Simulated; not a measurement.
**Ligand exchange: C2H5BrMg + C4H10O → C2H6MgO + C4H9Br**

Gas-phase species: C2H5BrMg `C[CH2][Mg][Br]`, singlet; C4H10O `CCCCO`, singlet; C2H6MgO `C[CH2][Mg][OH]`, singlet; C4H9Br (1-bromobutane) `CCCCBr`, singlet. The partners trade Br for OH: Mg–Br and C–OH bonds give way to Mg–OH and C–Br.

Shapes, held fixed at every level: PBE0-D4/def2-TZVP. Flexible molecules stand in one conformer, not always the lowest. Programs: an electronic-structure code. The zero-point and thermal change to 298 K, harmonic and unscaled (PBE0-D4/def2-TZVP), is -6.4 kJ/mol.

| level | kind | ΔH(298 K) (kJ/mol) | less CCSD(T)/def2-TZVPP |
| --- | --- | --- | --- |
| HF/def2-SVP | Hartree–Fock | +85.6 | +37.1 |
| HF/def2-TZVPP | Hartree–Fock | +81.9 | +33.4 |
| SPW92/def2-TZVPP | LDA | +52.0 | +3.5 |
| r2SCAN-D4/def2-TZVPP | meta-GGA | +54.0 | +5.5 |
| PBE0-D4/def2-TZVPP | global hybrid | +58.1 | +9.6 |
| CCSD(T)/def2-SVP | coupled cluster or CI | +66.0 | +17.5 |
| CCSD/def2-SVP | coupled cluster or CI | +68.3 | +19.8 |
| CCSD(T)/def2-TZVPP | coupled cluster or CI | +48.5 | 0.0 |

The highest level, CCSD(T)/def2-TZVPP, gives ΔH(298 K) = +48.5 kJ/mol; the levels span +48.5 to +85.6. The column of differences is taken from that level and isn't an error. No measured value is set beside it here. Relativity is left out for Br. Outer-core shells of Br, Mg are correlated, in sets that cover them unevenly. Sets without diffuse functions underbind ionic bonds of s-block metals. CCSD(T)/def2-TZVPP lies outside the range of the other correlated levels here, so it shouldn't be taken on trust.

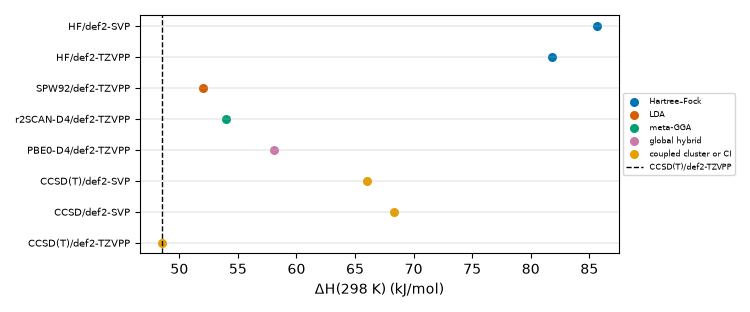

The values of the table, level by level.

Cost: 24 timed runs behind this (inputs of 9 to 15 atoms) took 0.85 s to 16 min of wall time each (median 5.5 s), on 2 to 4 threads of various AMD EPYC, Arm Neoverse and Intel Xeon processors (where recorded), plus one NVIDIA H100 GPU for 6 of the runs. Some hosts and some GPUs were shared with other jobs. The program was a development build.
